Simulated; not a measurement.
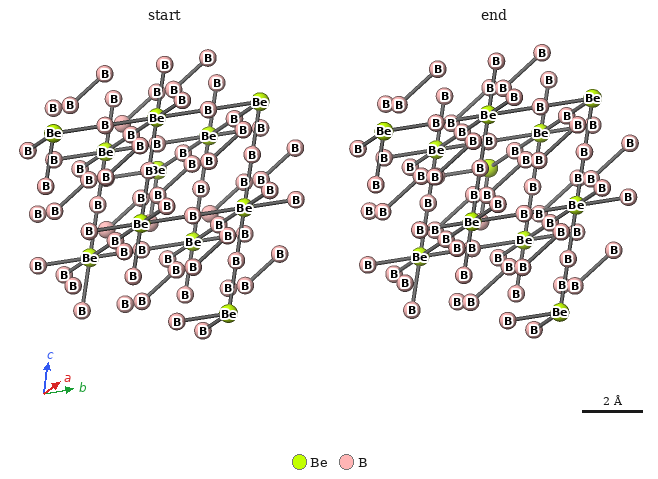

The structure of solid BeB₅ (a generated structure, set up in R-3m) (coarse preliminary run) before (left) and after (right) a relaxation, at one scale.

A ball-and-stick model of the atoms within 5.0 Å of the atom that moves most (axes of the cell of the calculation), seen from a free direction.

Level of theory: DFT PBE, scalar-relativistic, plane waves, PAW. (plane-wave cutoff 420 eV; k-point mesh 6 × 6 × 6; occupations gaussian; smearing width 0.1 eV; no spin polarisation; cell and atoms relaxed; force threshold 0.04 eV/Å; at most 70 steps)

**Summarise the run.**

Over 4 accepted moves (5 points after the start) the energy falls by 36.6 meV per atom. Largest force component: 2.5 eV/Å at the start, 0.015 eV/Å at the end. Pressure: 9.74 GPa at the start and 0.20 GPa at the end. The SCF was repeated once at an unchanged geometry on a basis and grid sized afresh for the cell, which shifted the energy by 0.4 meV per atom at most. The largest moves relative to the cell, 0.091 Å, are those of B atoms. Be stays in place. Cell: a = b = c 3.590 → 3.626 Å (+1.0 %), α 72.1° → 71.7°, β 72.1° → 71.7°, γ 72.1° → 71.7°. Volume +2.5 %. Near-neighbour distances that change, for instance: B–B 1.596 → 1.801 Å, B–Be 1.795 → 1.813 Å. The space group stays R-3m (No. 166).

The PBE cell relaxation behind this (6 atoms in its input) took 22 s on one thread of Intel Xeon at 2.5 GHz (Skylake/Cascade Lake), with a peak memory of 0.34 GiB. Launch command: `dft run input.yaml --threads 1 --pin off --max-ram 2560MiB --backend cpu --events-out ev --progress --plain --runs-dir out`. The host was shared, so the time is rough. The program was a development build.
